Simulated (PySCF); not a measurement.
**HF: geometry relaxation**

- system: HF (hydrofluoric acid)
- method: PBE0-D3(BJ)/def2-SVP geometry optimisation, gas phase (PySCF 2.14.0)

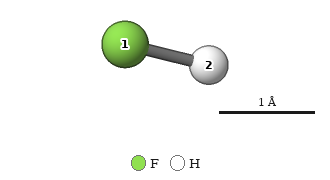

The input geometry (ball-and-stick view, seen at a tilt; atoms are numbered from 1 in the order of the input). Bond lengths as drawn: F–H 0.96 Å.

### Input
```
{"job": {"xc": "PBE0", "basis": "def2-SVP", "d3": "d3bj", "grid": 1, "shake": 0.01, "kind": "geom"}, "charge": 0, "multiplicity": 1}
F      0.487970    -0.028370     0.001240
H     -0.470490    -0.000450    -0.013370
```

The first line tells a small driver script what to run in PySCF; the rest is the geometry in Å.

Run as:
```bash
OMP_NUM_THREADS=1 python <driver script> task.json out
```

### Output
```
step   0  E = -100.25689883  max force = 0.039777
step   1  E = -100.25287237  max force = 0.090492
step   2  E = -100.25824427  max force = 0.015004
step   3  E = -100.25843462  max force = 0.003073
step   4  E = -100.25844335  max force = 0.000190
optimisation converged
```

### Trajectory as extended XYZ (Å, eV, eV/Å), 5 frames, from step=0 to step=4
```
2
Properties=species:S:1:pos:R:3:forces:R:3 step=0 energy=-2728.12918
F     0.4880   -0.0284    0.0012   -2.0454   0.0578  -0.0301
H    -0.4705   -0.0004   -0.0134    2.0454  -0.0578   0.0301
2
Properties=species:S:1:pos:R:3:forces:R:3 step=1 energy=-2728.01961
F    -0.3841   -0.1781    0.0358   -4.6533  -1.9442   0.4859
H     0.4016    0.1493   -0.0480    4.6533   1.9442  -0.4859
2
Properties=species:S:1:pos:R:3:forces:R:3 step=2 energy=-2728.16579
F    -0.4076   -0.1887    0.0386   -0.7715  -0.3298   0.0724
H     0.4251    0.1598   -0.0507    0.7715   0.3298  -0.0724
2
Properties=species:S:1:pos:R:3:forces:R:3 step=3 energy=-2728.17097
F    -0.4124   -0.1906    0.0391   -0.1580  -0.0734   0.0068
H     0.4299    0.1618   -0.0512    0.1580   0.0734  -0.0068
2
Properties=species:S:1:pos:R:3:forces:R:3 step=4 energy=-2728.17120
F    -0.4136   -0.1911    0.0392   -0.0058  -0.0098  -0.0094
H     0.4311    0.1623   -0.0513    0.0058   0.0098   0.0094
```

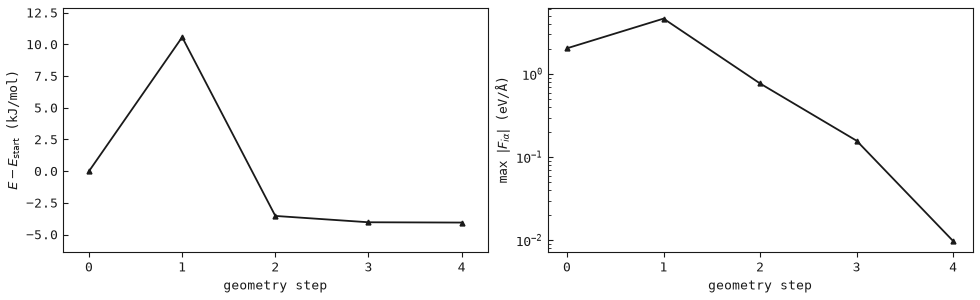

Progress of the relaxation, step by step (steps are counted from 0).

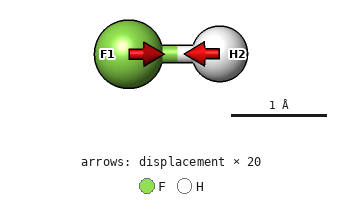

The starting structure with the displacements as red arrows, magnified 20 times (ball-and-stick view, seen at a tilt). The two geometries are laid on each other by the best rigid fit. The largest moves after the best rigid fit, 0.019 Å, are those of F1 and H2. By element the largest moves are F 0.019 Å, H 0.019 Å. Distances before and after: F1–H2 0.959 → 0.920 Å. Over 4 geometry steps the energy falls by 4.06 kJ/mol. Largest force component: 2 eV/Å at the start, 0.0098 eV/Å at the end. (Atoms are counted from 1 in the order of the input.)

### Key numbers

```json
{"quantity": "outcome", "value": "converged"}
{"quantity": "total energy", "value": "−100.258443 hartree"}
{"quantity": "dipole moment", "value": "1.86 D"}
{"quantity": "point group", "value": "Cinfv"}
{"quantity": "hardware", "value": "1 CPU thread, shared host"}
{"quantity": "wall time", "value": "0.88 s"}
{"quantity": "peak memory", "value": "0.22 GiB"}
```

Hardware used: one thread of Intel Xeon Platinum 8375C. The machine was shared with other jobs.
